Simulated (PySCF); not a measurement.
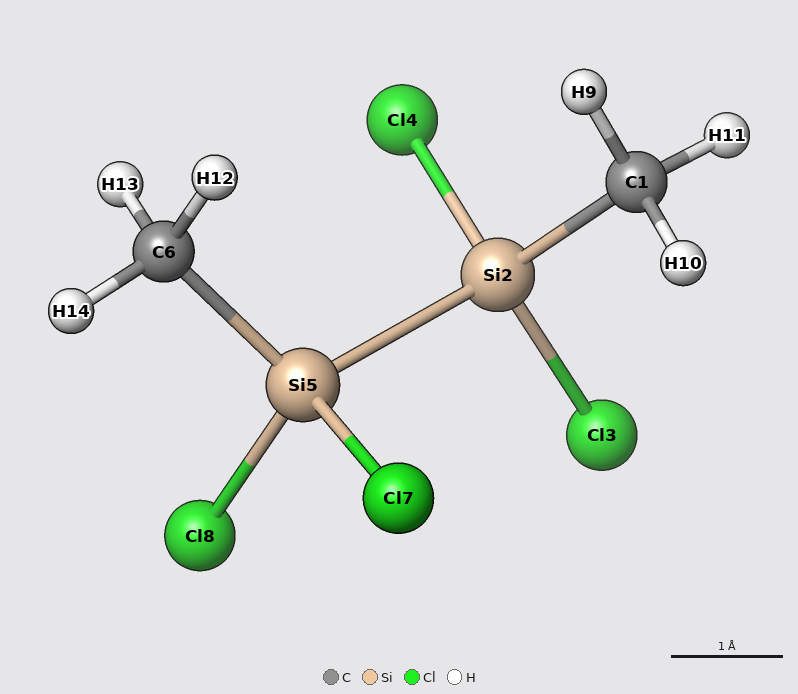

The view is orthographic, and the bar gives the scale. The geometry was computed by an optimisation with PBE0-D3(BJ)/def2-SVP. No frequency run is at hand to confirm it as a minimum.

Write Cartesian coordinates in Å in the frame of the picture: x to the right, y up, z towards the viewer, origin at the mean of the atomic positions.

```xyz
14
C2H6Cl4Si2
C    2.13   0.84   0.08
Si   0.88   0.00  -1.01
Cl   1.82  -1.45  -2.14
Cl   0.02   1.40  -2.28
Si  -0.88  -1.00   0.16
C   -2.14   0.21   0.81
Cl  -0.02  -2.02   1.75
Cl  -1.81  -2.35  -1.09
H    1.66   1.65   0.65
H    2.55   0.10   0.78
H    2.95   1.26  -0.53
H   -1.67   0.88   1.55
H   -2.53   0.82  -0.02
H   -2.97  -0.33   1.28
```

The PBE0-D3(BJ)/def2-SVP geometry optimisation behind this (14 atoms in its input) took 6.3 min of wall time on one thread (processor not recorded).
